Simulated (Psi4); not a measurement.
## Run report: BH4 (charge −1), geometry relaxation (part 1 of 3)

System: BH4, charge −1, SMILES [BH4-].
Method: PBE/6-31G*, RKS, dispersion D3(BJ) (Psi4 1.11).

The geometry comes from this level: GFN2-xTB (4 decimals).

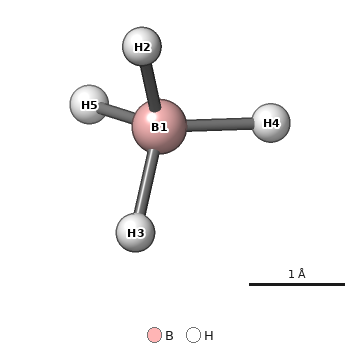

Fig. 1: The structure as given in the input (ball-and-stick view, seen at a tilt; atoms are numbered from 1 in the order of the input). Bond lengths as drawn: B–H 1.23 Å.

### Input (job.py)
```python
import psi4
from rdkit import Chem

psi4.set_memory(1600000000)
psi4.set_num_threads(1)
psi4.set_output_file('run.log', False)

rd = Chem.SDMolSupplier('bh4.sdf', removeHs=False, sanitize=False)[0]
xyz = rd.GetConformer().GetPositions()
atoms = '\n'.join(f'{a.GetSymbol()} {x:.4f} {y:.4f} {z:.4f}' for a, (x, y, z) in zip(rd.GetAtoms(), xyz))
molecule = psi4.geometry('-1 1\n' + atoms + '')

psi4.set_options({
    'basis': '6-31G*',
    'reference': 'rks',
})

E = psi4.optimize("pbe-d3(bj)")
print('E =', round(E, 9))
print(molecule.to_string(dtype='xyz', units='Angstrom'))
```

### File bh4.sdf
```

     RDKit          3D

  5  4  0  0  0  0  0  0  0  0999 V2000
    0.0001    0.0002   -0.0001 B   0  0  0  0  0  0  0  0  0  0  0  0
    0.6837    0.9970    0.2177 H   0  0  0  0  0  0  0  0  0  0  0  0
    0.7263   -0.9885   -0.0671 H   0  0  0  0  0  0  0  0  0  0  0  0
   -0.6004    0.1397   -1.0634 H   0  0  0  0  0  0  0  0  0  0  0  0
   -0.8097   -0.1484    0.9129 H   0  0  0  0  0  0  0  0  0  0  0  0
  2  1  1  0
  3  1  1  0
  4  1  1  0
  5  1  1  0
M  CHG  1   1  -1
M  END
$$$$
```

Run on 1 thread of Intel Xeon (Sapphire Rapids), 16 GiB of memory available, shared host.

Run as:
```bash
python job.py
```

### What the program printed
```
:19:57:25,53 INFO     [psi4.optking.optwrapper:318] Creating a UserComputer
:19:57:25,53 INFO     [psi4.optking.optwrapper:326]
    			-----------------------------------------

    			 OPTKING 3.0: for geometry optimizations

    			        with contributions from

    			-----------------------------------------

:19:57:25,53 INFO     [psi4.optking.optwrapper:356]
		 -- Optimization Parameters --
	GEOM_MAXITER                   =              50
	ALG_GEOM_MAXITER               =              50
	PRINT                          =               1
	OPT_TYPE                       =             MIN
	STEP_TYPE                      =             RFO
	PROGRAM                        =            PSI4
	STEEPEST_DESCENT_TYPE          =         OVERLAP
	CONJUGATE_GRADIENT_TYPE        =        FLETCHER
	OPT_COORDINATES                =        INTERNAL
	RFO_FOLLOW_ROOT                =           False
	RFO_ROOT                       =               0
	ACCEPT_SYMMETRY_BREAKING       =           False
	DYNAMIC_LVL                    =               0
	DYNAMIC_LVL_MAX                =               0
	IRC_STEP_SIZE                  =             0.2
	IRC_DIRECTION                  =         FORWARD
	IRC_POINTS                     =              20
	IRC_MODE                       =          NORMAL
	IRC_CONVERGENCE                =            -0.7
	INTRAFRAG_STEP_LIMIT           =             0.5
	INTRAFRAG_STEP_LIMIT_MIN       =           0.001
	INTRAFRAG_STEP_LIMIT_MAX       =             1.0
	INTERFRAG_STEP_LIMIT           =             0.5
	INTERFRAG_STEP_LIMIT_MIN       =           0.001
	INTERFRAG_STEP_LIMIT_MAX       =             1.0
	ENSURE_BT_CONVERGENCE          =           False
	SIMPLE_STEP_SCALING            =           False
	CONSECUTIVE_BACKSTEPS          =               0
	RFO_NORMALIZATION_MAX          =             100
	RSRFO_ALPHA_MAX                =     100000000.0
	PRINT_TRAJECTORY_XYZ_FILE      =           False
	WRITE_TRAJECTORY               =           False
	FROZEN_DISTANCE                =
	FROZEN_BEND                    =
gradient() will perform analytic gradient computation.

   => Loading Basis Set <=

    Name: 6-31G*
    Role: ORBITAL
    Keyword: BASIS

   => PBE-D3(BJ): Empirical Dispersion <=

        s6 =       1.000000
        s8 =       0.787500
        a1 =       0.428900
        a2 =       4.440700

         ---------------------------------------------------------
                                   SCF
                              RKS Reference
                        1 Threads,   1525 MiB Core
         ---------------------------------------------------------

  ==> Geometry <==

    Molecular point group: c1
    Full point group: C1

    Geometry (in Angstrom), charge = -1, multiplicity = 1:

       Center              X                  Y                   Z               Mass
    ------------   -----------------  -----------------  -----------------  -----------------
         B            0.000033503473     0.000067006945    -0.000033503473    11.009305360000
         H            0.683633503473     0.996867006945     0.217766496527     1.007825032230
         H            0.726233503473    -0.988632993055    -0.067033503473     1.007825032230
         H           -0.600466496527     0.139567006945    -1.063333503473     1.007825032230
         H           -0.809766496527    -0.148532993055     0.912966496527     1.007825032230

  Running in c1 symmetry.

  Rotational constants: A =      4.15722  B =      4.15337  C =      4.15173 [cm^-1]
  Rotational constants: A = 124630.21370  B = 124515.04205  C = 124465.81889 [MHz]
  Nuclear repulsion =   10.195175061261082

  Charge       = -1
  Multiplicity = 1
  Electrons    = 10
  Nalpha       = 5
  Nbeta        = 5

  ==> Algorithm <==

  SCF Algorithm Type is DF.
  DIIS enabled.
  MOM disabled.
  Fractional occupation disabled.
  Guess Type is SAD.
  Energy threshold   = 1.00e-08
  Density threshold  = 1.00e-08
  Integral threshold = 1.00e-12

  ==> Primary Basis <==

  Basis Set: 6-31G*
    Blend: 6-31G*
    Number of shells: 14
    Number of basis functions: 23
    Number of Cartesian functions: 23
    Spherical Harmonics?: false
    Max angular momentum: 2

  ==> DFT Potential <==

   => LibXC <=

    Version 7.1.2

   => Composite Functional: PBE-D3BJ2B <=

    PBE GGA Exchange-Correlation Functional

    Deriv               =              1
    GGA                 =           TRUE
    Meta                =          FALSE

    Exchange Hybrid     =          FALSE
    MP2 Hybrid          =          FALSE

   => Exchange Functionals <=

    1.0000     XC_GGA_X_PBE

   => Correlation Functionals <=

    1.0000     XC_GGA_C_PBE

   => LibXC Density Thresholds  <==

    XC_GGA_C_PBE:  1.00E-12
    XC_GGA_X_PBE:  1.00E-15

   => Molecular Quadrature <=

    Radial Scheme          =       TREUTLER
    Pruning Scheme         =           NONE
    Nuclear Scheme         =       TREUTLER

    Blocking Scheme        =         OCTREE
    BS radius alpha        =              1
    Pruning alpha          =              1
    Radial Points          =             75
    Spherical Points       =            302
    Total Points           =         109163
    Total Blocks           =            876
    Max Points             =            255
    Max Functions          =             23
    Weights Tolerance      =       1.00E-15

   => Loading Basis Set <=

    Name: (6-31G* AUX)
    Role: JKFIT
    Keyword: DF_BASIS_SCF

  ==> Integral Setup <==

  DFHelper Memory: AOs need 0.001 GiB; user supplied 1.044 GiB.
  SCF_SUBTYPE=INCORE selected. In-core MEM_DF algorithm will be used.
  Using in-core AOs.

  ==> MemDFJK: Density-Fitted J/K Matrices <==

    J tasked:                   Yes
    K tasked:                    No
    wK tasked:                   No
    Memory [MiB]:              1069
    Algorithm:                 Core
    Schwarz Cutoff:           1E-12
    Mask sparsity (%):       0.0000
    Fitting Condition:        1E-10

   => Auxiliary Basis Set <=

  Basis Set: (6-31G* AUX)
    Blend: CC-PVDZ-JKFIT
    Number of shells: 60
    Number of basis functions: 181
    Number of Cartesian functions: 181
 [-0.00435358 -0.00630175 -0.00137467]
 [-0.00454534  0.00612252  0.00042189]
 [ 0.00369075 -0.00084454  0.00638976]
 [ 0.00488268  0.00086327 -0.00538577]]
	   0.227195   0.000000   0.000000   0.000000   0.000000   0.000000   0.000000
	   0.000000   0.000000   0.000000   0.000000   0.000000   0.000000   0.000000
	   0.000000   0.000000   0.000000   0.000000   0.000000   0.000000   0.000000
	   0.000000
	   0.000000   0.226921   0.000000   0.000000   0.000000   0.000000   0.000000
	   0.000000   0.000000   0.000000   0.000000   0.000000   0.000000   0.000000
	   0.000000   0.000000   0.000000   0.000000   0.000000   0.000000   0.000000
	   0.000000
	   0.000000   0.000000   0.226580   0.000000   0.000000   0.000000   0.000000
	   0.000000   0.000000   0.000000   0.000000   0.000000   0.000000   0.000000
	   0.000000   0.000000   0.000000   0.000000   0.000000   0.000000   0.000000
	   0.000000
	   0.000000   0.000000   0.000000   0.226379   0.000000   0.000000   0.000000
	   0.000000   0.000000   0.000000   0.000000   0.000000   0.000000   0.000000
	   0.000000   0.000000   0.000000   0.000000   0.000000   0.000000   0.000000
	   0.000000
	   0.000000   0.000000   0.000000   0.000000   0.160000   0.000000   0.000000
	   0.000000   0.000000   0.000000   0.000000   0.000000   0.000000   0.000000
	   0.000000   0.000000   0.000000   0.000000   0.000000   0.000000   0.000000
	   0.000000
	   0.000000   0.000000   0.000000   0.000000   0.000000   0.160000   0.000000
	   0.000000   0.000000   0.000000   0.000000   0.000000   0.000000   0.000000
	   0.000000   0.000000   0.000000   0.000000   0.000000   0.000000   0.000000
	   0.000000
	   0.000000   0.000000   0.000000   0.000000   0.000000   0.000000   0.160000
	   0.000000   0.000000   0.000000   0.000000   0.000000   0.000000   0.000000
	   0.000000   0.000000   0.000000   0.000000   0.000000   0.000000   0.000000
	   0.000000
	   0.000000   0.000000   0.000000   0.000000   0.000000   0.000000   0.000000
	   0.160000   0.000000   0.000000   0.000000   0.000000   0.000000   0.000000
	   0.000000   0.000000   0.000000   0.000000   0.000000   0.000000   0.000000
	   0.000000
	   0.000000   0.000000   0.000000   0.000000   0.000000   0.000000   0.000000
	   0.000000   0.160000   0.000000   0.000000   0.000000   0.000000   0.000000
	   0.000000   0.000000   0.000000   0.000000   0.000000   0.000000   0.000000
	   0.000000
	   0.000000   0.000000   0.000000   0.000000   0.000000   0.000000   0.000000
	   0.000000   0.000000   0.160000   0.000000   0.000000   0.000000   0.000000
	   0.000000   0.000000   0.000000   0.000000   0.000000   0.000000   0.000000
	   0.000000
	   0.000000   0.000000   0.000000   0.000000   0.000000   0.000000   0.000000
	   0.000000   0.000000   0.000000   0.037445   0.000000   0.000000   0.000000
	   0.000000   0.000000   0.000000   0.000000   0.000000   0.000000   0.000000
	   0.000000
	   0.000000   0.000000   0.000000   0.000000   0.000000   0.000000   0.000000
	   0.000000   0.000000   0.000000   0.000000   0.037510   0.000000   0.000000
	   0.000000   0.000000   0.000000   0.000000   0.000000   0.000000   0.000000
	   0.000000
	   0.000000   0.000000   0.000000   0.000000   0.000000   0.000000   0.000000
	   0.000000   0.000000   0.000000   0.000000   0.000000   0.037458   0.000000
	   0.000000   0.000000   0.000000   0.000000   0.000000   0.000000   0.000000
	   0.000000
	   0.000000   0.000000   0.000000   0.000000   0.000000   0.000000   0.000000
	   0.000000   0.000000   0.000000   0.000000   0.000000   0.000000   0.037469
	   0.000000   0.000000   0.000000   0.000000   0.000000   0.000000   0.000000
	   0.000000
	   0.000000   0.000000   0.000000   0.000000   0.000000   0.000000   0.000000
	   0.000000   0.000000   0.000000   0.000000   0.000000   0.000000   0.000000
	   0.037549   0.000000   0.000000   0.000000   0.000000   0.000000   0.000000
	   0.000000
	   0.000000   0.000000   0.000000   0.000000   0.000000   0.000000   0.000000
	   0.000000   0.000000   0.000000   0.000000   0.000000   0.000000   0.000000
	   0.000000   0.037584   0.000000   0.000000   0.000000   0.000000   0.000000
	   0.000000
	   0.000000   0.000000   0.000000   0.000000   0.000000   0.000000   0.000000
	   0.000000   0.000000   0.000000   0.000000   0.000000   0.000000   0.000000
	   0.000000   0.000000   0.037518   0.000000   0.000000   0.000000   0.000000
	   0.000000
	   0.000000   0.000000   0.000000   0.000000   0.000000   0.000000   0.000000
	   0.000000   0.000000   0.000000   0.000000   0.000000   0.000000   0.000000
	   0.000000   0.000000   0.000000   0.037348   0.000000   0.000000   0.000000
	   0.000000
	   0.000000   0.000000   0.000000   0.000000   0.000000   0.000000   0.000000
	   0.000000   0.000000   0.000000   0.000000   0.000000   0.000000   0.000000
	   0.000000   0.000000   0.000000   0.000000   0.037435   0.000000   0.000000
	   0.000000
	   0.000000   0.000000   0.000000   0.000000   0.000000   0.000000   0.000000
	   0.000000   0.000000   0.000000   0.000000   0.000000   0.000000   0.000000
	   0.000000   0.000000   0.000000   0.000000   0.000000   0.037614   0.000000
	   0.000000
	   0.000000   0.000000   0.000000   0.000000   0.000000   0.000000   0.000000
	   0.000000   0.000000   0.000000   0.000000   0.000000   0.000000   0.000000
	   0.000000   0.000000   0.000000   0.000000   0.000000   0.000000   0.037365
	   0.000000
	   0.000000   0.000000   0.000000   0.000000   0.000000   0.000000   0.000000
	   0.000000   0.000000   0.000000   0.000000   0.000000   0.000000   0.000000
	   0.000000   0.000000   0.000000   0.000000   0.000000   0.000000   0.000000
	   0.037466

	         Geometry (au)                                       Gradient (au)
   0.0000633124   0.0001266248  -0.0000633124		   0.0003267310   0.0001616701  -0.0000520696
   1.2918800918   1.8838056266   0.4115190377		  -0.0043535791  -0.0063017516  -0.0013746687
   1.3723824247  -1.8682455955  -0.1266749628		  -0.0045453431   0.0061225218   0.0004218882
  -1.1347172259   0.2637434193  -2.0094091016		   0.0036907492  -0.0008445416   0.0063897576
  -1.5302369040  -0.2806866775   1.7252566402		   0.0048826792   0.0008632687  -0.0053857697

	        --- Internal Coordinate Step in ANG or DEG, aJ/ANG or AJ/DEG ---
	-------------------------------------------------------------------------------
	           Coordinate      Previous         Force          Change          New
	           ----------      --------        ------          ------        ------
	               R(1,2)       1.22815        0.06411        0.01805       1.24620
	               R(1,3)       1.22857        0.06292        0.01773       1.24630
	               R(1,4)       1.22909        0.06119        0.01727       1.24636
	               R(1,5)       1.22940        0.06031        0.01704       1.24644
	             B(2,1,3)     109.50111       -0.00000       -0.01782     109.48329
	             B(2,1,4)     109.46577        0.00000        0.01008     109.47584
	             B(2,1,5)     109.45333        0.00000        0.01117     109.46450
	             B(3,1,4)     109.44804        0.00000        0.01236     109.46040
	             B(3,1,5)     109.42531        0.00000        0.01938     109.44468
	             B(4,1,5)     109.53378       -0.00000       -0.03518     109.49861
	           O(2,1,3,4)      54.72277        0.00000        0.00157      54.72433
	           O(2,1,3,5)     -54.74655       -0.00000        0.00302     -54.74353
	           O(2,1,4,5)      54.72766       -0.00000       -0.00365      54.72401
	           O(3,1,2,4)     -54.73162       -0.00000       -0.00043     -54.73205
	           O(3,1,2,5)      54.76055       -0.00000       -0.00712      54.75343
	           O(3,1,4,5)     -54.77344        0.00000        0.01417     -54.75928
	           O(4,1,2,3)      54.74931       -0.00000       -0.01353      54.73577
	           O(4,1,2,5)     -54.68743       -0.00000       -0.01953     -54.70696
	           O(4,1,3,5)      54.71916        0.00000        0.01315      54.73230
	           O(5,1,2,3)     -54.78448        0.00000        0.02164     -54.76283
	           O(5,1,2,4)      54.69363        0.00000        0.01899      54.71262
	           O(5,1,3,4)     -54.73050       -0.00000       -0.00966     -54.74015
	-------------------------------------------------------------------------------

	                            ===> Fragment 1 <==

	 Z (Atomic Numbers)          Masses                          Geom
	       5.000000            11.009305         -0.00015130 -0.00003280  0.00000075
	       1.000000             1.007825          1.31090843  1.91115317  0.41759586
	       1.000000             1.007825          1.39232064 -1.89511217 -0.12847298
	       1.000000             1.007825         -1.15147176  0.26728580 -2.03724125
	       1.000000             1.007825         -1.55223431 -0.28455060  1.74874592

	 - Coordinate -           - BOHR/RAD -       - ANG/DEG -
	 R(1,2)           =         2.354972           1.246198
	 R(1,3)           =         2.355167           1.246300
	 R(1,4)           =         2.355282

	        --- Internal Coordinate Step in ANG or DEG, aJ/ANG or AJ/DEG ---
	-------------------------------------------------------------------------------
	           Coordinate      Previous         Force          Change          New
	           ----------      --------        ------          ------        ------
	               R(1,2)       1.22815        0.06411        0.01805       1.24620
	               R(1,3)       1.22857        0.06292        0.01773       1.24630
	               R(1,4)       1.22909        0.06119        0.01727       1.24636
	               R(1,5)       1.22940        0.06031        0.01704       1.24644
	             B(2,1,3)     109.50111       -0.00000       -0.01782     109.48329
	             B(2,1,4)     109.46577        0.00000        0.01008     109.47584
	             B(2,1,5)     109.45333        0.00000        0.01117     109.46450
	             B(3,1,4)     109.44804        0.00000        0.01236     109.46040
	             B(3,1,5)     109.42531        0.00000        0.01938     109.44468
	                                 ==> Convergence Check <==

	Measures of convergence in internal coordinates in au.

	Criteria marked as inactive (o), active & met (*), and active & unmet ( ).

	----------------------------------------------------------------------------------------------~
	   Step    Total Energy     Delta E     Max Force     RMS Force      Max Disp      RMS Disp   ~
	----------------------------------------------------------------------------------------------~
	  Convergence Criteria     1.00e-06 *    3.00e-04 *             o    1.20e-03 *             o~
	----------------------------------------------------------------------------------------------~
	     1     -27.17498583   -2.72e+01      7.78e-03      3.22e-03 o    3.41e-02      1.41e-02 o  ~
	----------------------------------------------------------------------------------------------

 [-0.00048685 -0.00069349 -0.00014557]
 [-0.00051084  0.00065734  0.00005132]
 [ 0.00041424 -0.00009729  0.00068037]
 [ 0.00054187  0.00007981 -0.00056022]]
```

Cost: the Psi4 run behind this (5 atoms in its input) needed 7.8 s (wall time) on one thread of Intel Xeon Platinum 8488C (Sapphire Rapids). The machine was shared, so the time is rough.
